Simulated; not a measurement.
# blue phosphorene bilayer: electron bands

Blue phosphorene bilayer, with a = 3.250 Å in the plane. The plot shows bands computed with PBE (a plane-wave cutoff of 420 eV and 18 × 18 × 1 k-points). Zero is the top of the valence band.

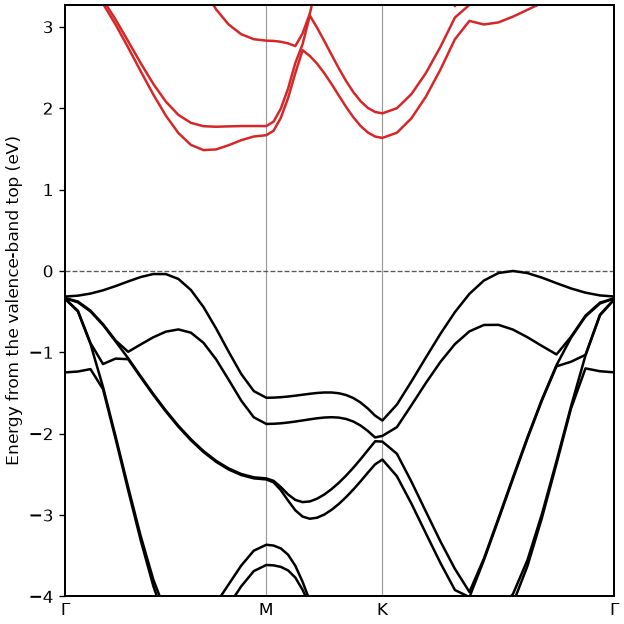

## Questions

1. Where on the path does the valence band peak?
2. Where does the lowest empty state lie?
3. Is the gap on this path direct, and how large is it?

## Answers

1. Between Γ and K (about 44 % of the way from Γ).
2. Between M and Γ (about 31 % of the way from M).
3. Indirect, 1.49 eV; the smallest vertical gap is 1.78 eV.

PBE as a rule gives too small a gap, so the measured one is probably larger.

Run time: 26 s on 2 threads of Arm Neoverse V2, shared host (SCF, bands and DOS, PBE-D3(BJ), P, 4 atoms, k-mesh 18×18×1, cutoff 420 eV).
